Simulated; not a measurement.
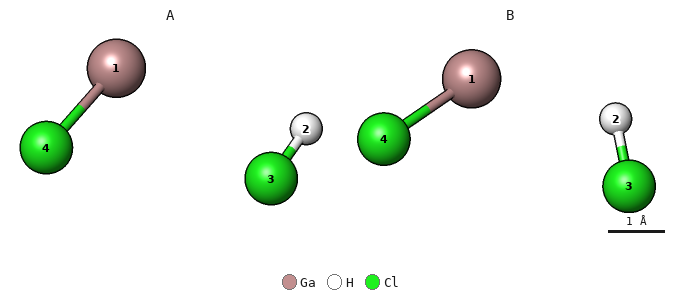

Two geometries of GaHCl₂, drawn at one scale. One is the start of a relaxation, the other its converged end. A ball-and-stick model, seen at a tilt.

Level of theory: RKS B3LYP/def2-SVP. Set-up: no spin polarisation; force threshold 0.03 eV/Å; at most 50 steps.

Question: Which of the two is the end point?

Answer: Structure A is the relaxed one. The run was meant to prepare an end point of a later path (reaction) calculation, from a guessed geometry; whether the relaxed structure still is that end point isn't judged here. The atom that moves furthest after the best rigid fit is H2 (0.59 Å). By element the largest moves are H 0.59 Å, Cl 0.36 Å, Ga 0.33 Å. Among the contacts that change: H2–Cl3 1.333 → 1.291 Å, Ga1–Cl4 2.228 → 2.241 Å. Over 9 accepted moves (12 points after the start) the energy falls by 7.45 kJ/mol. Largest force component: 0.82 eV/Å at the start, 0.02 eV/Å at the end. The line search rejected the trial steps at points 2, 6, 10 of the run, counted from 0.

Limits of the set-up: the start holds two separate molecules, 2.8 Å apart at their closest, whose relative position is a soft coordinate and is computed without a dispersion correction.

A run of the B3LYP/def2-SVP relaxation behind this (4 atoms in its input) took 37 s of wall time on one thread of Arm Neoverse V1, with a peak memory of 0.14 GiB. The command was `dft run input.yaml --threads 1 --pin off --max-ram 2048MiB --backend cpu --events-out ev --progress --plain --runs-dir out`. The host was shared, and the program was a development build.
